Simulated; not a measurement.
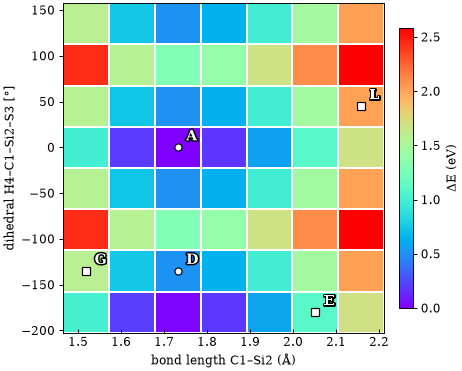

CH3SSi, SMILES C=[SiH][S-], charge −1. The first coordinate is: bond length C1–Si2; the second: dihedral H4–C1–Si2–S3. Nothing is relaxed (all other coordinates rigid). The grid has 7 × 8 points; 35 points were computed and 21 follow by symmetry. All energies are given in eV relative to the lowest grid point. Energies and slopes of some neighbouring points disagree (a jump in structure or state, or too coarse a mesh). Method: RKS wB97M-V/def2-SVPD.

In the figure: one coloured cell a grid point, lettered points.

### Rank the lettered points by energy, lowest first.

A (0.00 eV), D (0.51 eV), E (1.10 eV), G (1.58 eV), L (2.01 eV).

Time and hardware: the run behind this (6 atoms in its input) took 9.5 min on one thread of Arm Neoverse V1. The host was shared with other jobs. The program was a development build.
